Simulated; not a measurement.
C₃H₇FOSi

Input

```
crystal:
  periodic: [false, false, false]
  atoms:
    - { symbol: C, position_ang: [2.03, -0.0427, -0.0495] }
    - { symbol: O, position_ang: [0.8454, -0.7668, -0.2823] }
    - { symbol: C, position_ang: [-0.2001, 0.1506, -0.5048] }
    - { symbol: Si, position_ang: [-1.2526, 0.4924, 1.0352] }
    - { symbol: C, position_ang: [-1.5314, -0.5034, -0.5473] }
    - { symbol: F, position_ang: [-1.5065, -1.8714, -0.3371] }
    - { symbol: H, position_ang: [2.3239, 0.5429, -0.9492] }
    - { symbol: H, position_ang: [2.8473, -0.7611, 0.1658] }
    - { symbol: H, position_ang: [1.9286, 0.6271, 0.8341] }
    - { symbol: H, position_ang: [-0.0577, 0.9441, -1.2728] }
    - { symbol: H, position_ang: [-2.0924, 1.6989, 1.0131] }
    - { symbol: H, position_ang: [-1.0789, -0.4205, 2.1748] }
    - { symbol: H, position_ang: [-2.2557, -0.09, -1.2799] }
basis:
  gaussian:
    orbitals: "6-31G*"
hamiltonian:
  xc: lc_wpbe
output:
  orbitals: {}
```

Launched as:

```sh
python energy.py
```

The calculation used SCF lc_wpbe, Gaussian basis.

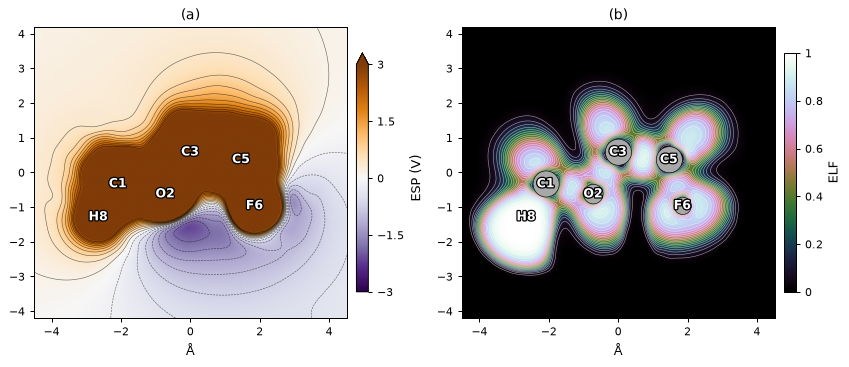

Figure 1. (a) molecular electrostatic potential; (b) ELF on the plane of atoms C3, C5 and F6. Grey discs cover the atomic cores in the ELF map.

Q: Interpret the plot.

A: The plane passes through C, O, F and H nuclei.
C–F (1.38 Å): the ELF peaks at about 0.85 between the atoms: a polar covalent bond.
C–O (1.41 Å): the ELF peaks at about 0.90 between the atoms; a polar covalent bond.
C–C (1.48 Å): the ELF peaks at about 0.95 between the atoms: localised, covalent bonding.
C–H (1.11 Å): the ELF climbs to about 1 towards the hydrogen, as it does in any bond to H: an ordinary covalent bond to hydrogen.
The ELF also peaks beside O2 and F6, away from the bonds: lone-pair regions.
In this plane, outside the dense part of the molecule, the potential is most negative (−2.1 V) near O2.

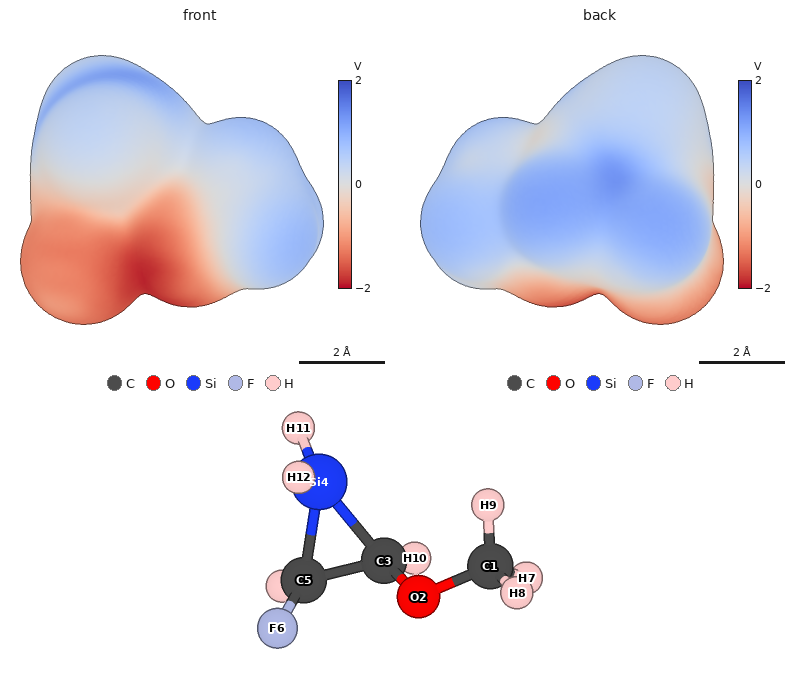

Figure 2. The electrostatic potential painted on the density surface at 0.002 e/bohr³, seen from the front and from behind; the colour scale runs from red (negative) to blue (positive). The bare structure is drawn below in the same view.

Q: Which sites attract a positive test charge, and which a negative one?

A: A positive charge is drawn to the negative regions and a negative charge to the positive ones. The most negative region (about −1.8 V) lies over O2 and F6, the most positive (about +1.2 V) over C3, Si4 and C5.

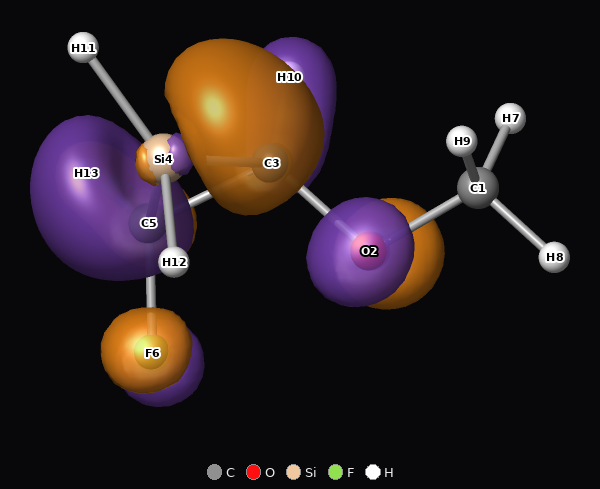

Figure 3. The HOMO at ±0.15 Å⁻³ᐟ² (orange and purple are the two phases), seen from one side.

Q: Where does this orbital lie, and at what energy?

A: It lies mainly on Si4 (about 35 %), C5 (about 15 %), O2 (about 15 %), C3 (about 15 %) and F6 (about 10 %). Its energy is −8.64 eV.

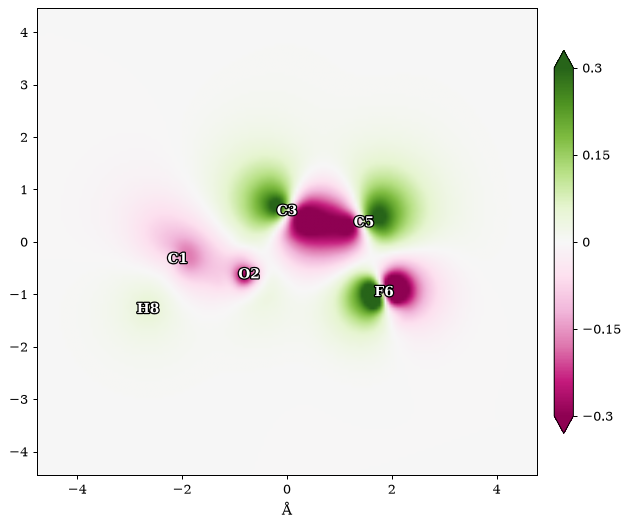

Figure 4. The HOMO−1 on the plane of atoms C3, C5 and F6 (values in Å⁻³ᐟ²; the overall sign is arbitrary).

Q: What is the character of this orbital?

A: It lies mainly on O2 (about 25 %), C5 (about 20 %), F6 (about 15 %), C3 (about 15 %) and Si4 (about 10 %). Its energy is −10.14 eV.

Cost: the run behind this (13 atoms in its input) took 3.5 s of wall time on one thread of Arm Neoverse V2. The host was shared with other jobs. The program was a development build.
